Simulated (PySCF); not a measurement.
# H2Sm (Sm(H)2): the cost of one run

The runs use PySCF 2.14.0; PBE0, Sm lcecp-0-SVP with ECP52, H def2-SVP; scalar-relativistic core potentials, no spin–orbit coupling.

1 further run of the same task is left out (for a known fault of the program).

## (1) The system as given

3 atoms, charge 0, spin multiplicity 1.

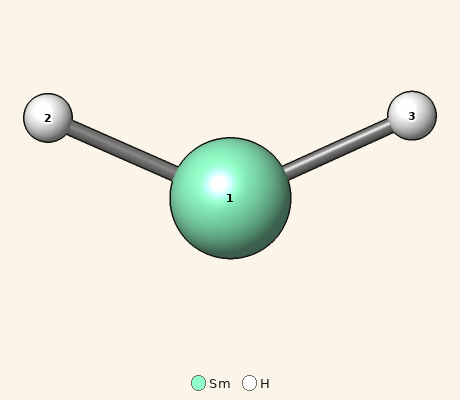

The starting geometry (samarium green, hydrogen white); atoms are numbered from 1 in the order of the file.

As a file:

```xyz
3
charge 0, multiplicity 1
Sm    0.0000    0.0000    0.0000
H     2.1884    0.0000    0.9793
H    -2.1884    0.0000    0.9793
```

Formal oxidation states: Sm +2. Each metal's 6 4f electrons lie in its core potential, so multiplicities, spins and levels count the valence alone.

## (2) SCF at the start, singlet

Contents of run.py (the lines that set the calculation):

```python
mol = gto.M(atom='''
Sm     0.00000     0.00000     0.00000
H      2.18840     0.00000     0.97930
H     -2.18840     0.00000     0.97930''',
    basis={'Sm': 'lcecp-0-SVP', 'H': 'def2-SVP'},
    ecp={'Sm': 'lcecp-0-SVP'},
    charge=0, spin=0)
mf = dft.RKS(mol, xc='PBE0')
mf.grids.atom_grid = (50, 194)  # f atoms: unpruned, at least (60, 302)
mf = mf.density_fit()  # fitting sets: Sm AutoAux, H def2-universal-JKFIT
mf.conv_tol = 1e-08; mf.max_cycle = 55
mf.kernel(dm0)  # dm0: free metal ions and neutral atoms
```

Started as:

```bash
> OMP_NUM_THREADS=2 python run.py
```

Q: Estimate wall time and peak memory on 2 threads of Arm Neoverse V1, shared host.

About 1.4 s, with a peak of 0.28 GiB.
